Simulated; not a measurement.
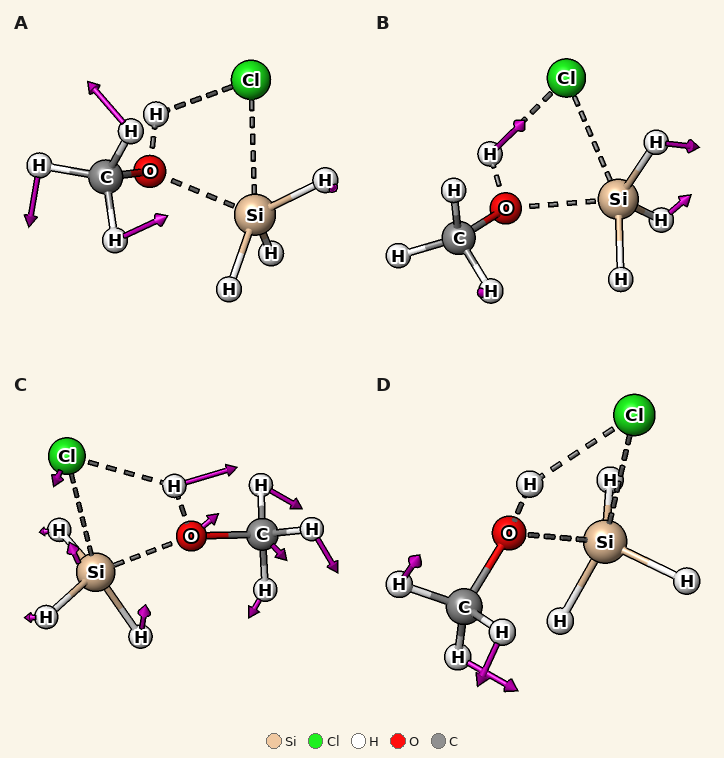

4 normal modes of one molecule or complex, as arrows. Broken sticks mark bonds that form or break. Harmonic vibrations computed with RKS PBE0-D4/def2-TZVP at a stationary point of the same level. It is a saddle point of order 1.

> Match the panels to the wavenumbers 84i cm⁻¹, 120 cm⁻¹, 828 cm⁻¹, 1492 cm⁻¹.

A: 120 cm⁻¹
B: 828 cm⁻¹
C: 84i cm⁻¹
D: 1492 cm⁻¹

Run time: a run of the PBE0-D4/def2-TZVP vibrational analysis behind this (11 atoms in its input) took 2 min on 4 threads of Arm Neoverse V2. The host was shared, so the time is rough. The program was a development build.
